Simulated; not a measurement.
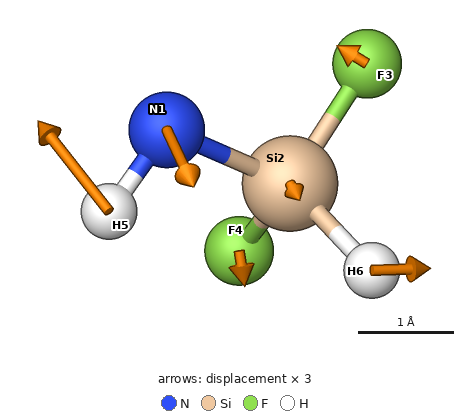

A relaxation of SiNH2F2 (multiplicity 2) (coarse preliminary run). The starting structure is drawn; orange arrows show the displacements, magnified 3 times. The two geometries are superimposed by the best rigid fit.

The picture is a ball-and-stick view, seen at a tilt.

The start comes from a force field.

Level of theory: UKS PBE-D4/def2-SVP.

Input
```yaml
crystal:
  periodic: [false, false, false]
  atoms:
    - {symbol: N, position_ang: [0.005100, 0.846700, -1.042700]}
    - {symbol: Si, position_ang: [0.194500, -0.267600, 0.234500]}
    - {symbol: F, position_ang: [1.601000, -0.950600, 0.053300]}
    - {symbol: F, position_ang: [-0.871800, -1.370400, 0.135000]}
    - {symbol: H, position_ang: [-0.998000, 1.235900, -0.970100]}
    - {symbol: H, position_ang: [0.111300, 0.441900, 1.543800]}
basis:
  gaussian: {orbitals: def2-SVP}
magnetization: {spin_polarized: true, initial_magnetization: 1}
hamiltonian: {xc: pbe, dispersion: d4}
relax: {f_tol: 0.03, max_steps: 200}
```

> What did the optimiser do to the structure, and how much energy did it gain?

After 9 accepted moves (10 points after the start) the energy has fallen by 30.7 kJ/mol. Largest force component: 2.9 eV/Å at the start, 0.02 eV/Å at the end. The line search rejected the trial step at point 4 of the run, counted from 0. The forces were under the threshold at step 8 (counted from 0), but the run went on from there. H5 moves most after the best rigid fit: 0.46 Å. Largest moves by element: H 0.46 Å, N 0.35 Å, F 0.13 Å, Si 0.09 Å. Near-neighbour distances that change, for instance: Si2–F4 1.537 → 1.631 Å, Si2–F3 1.574 → 1.625 Å, N1–Si2 1.706 → 1.754 Å, N1–H5 1.078 → 1.038 Å. Among the angles between lasting bonds that change: Si2–N1–H5 106.8° → 115.0°, N1–Si2–F4 110.1° → 114.7°, F4–Si2–H6 111.1° → 109.0°. Among other motions, groups turn about N1–Si2 by about 55°. The run took about 40 core-seconds on a shared host.
